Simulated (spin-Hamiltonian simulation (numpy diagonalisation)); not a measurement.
# Powder EPR of VO²⁺ at 9.8 GHz

The curve is the simulated first-derivative EPR signal of the vanadyl ion VO²⁺ in a powder at 9.8 GHz. The parameters are chosen ones, not those of a real sample.

Parameters: spin S = 1/2; g = 1.9711, 1.9725 and 1.9476 along x, y and z; A⊥(⁵¹V) = −177 MHz and A∥(⁵¹V) = −476 MHz; line width 1.5 mT from peak to peak.

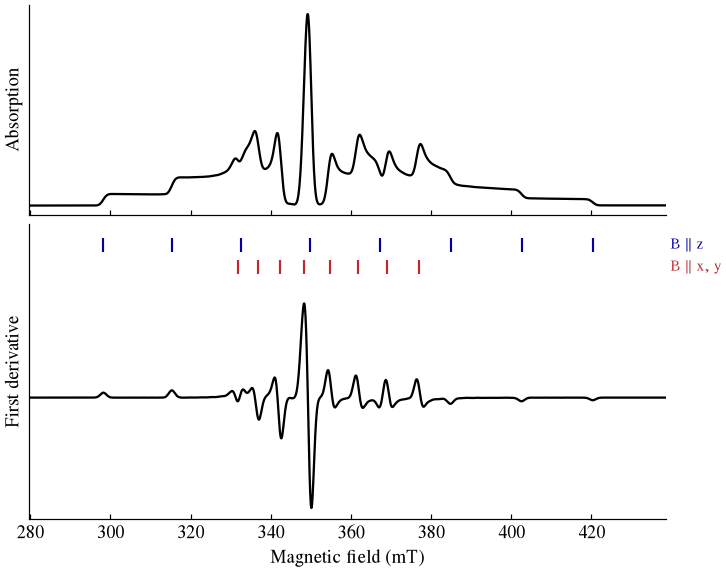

The marks above the curve show where single crystallites absorb with the field along the named axis, the nucleus included. The ⁵¹V nucleus (spin 7/2) splits the signal into eight. The widest comb belongs to crystallites whose z axis lies along the field: 298.2 to 420.4 mT in steps of 17.46 mT on average, which is |A| = 476 MHz at g = 1.948.
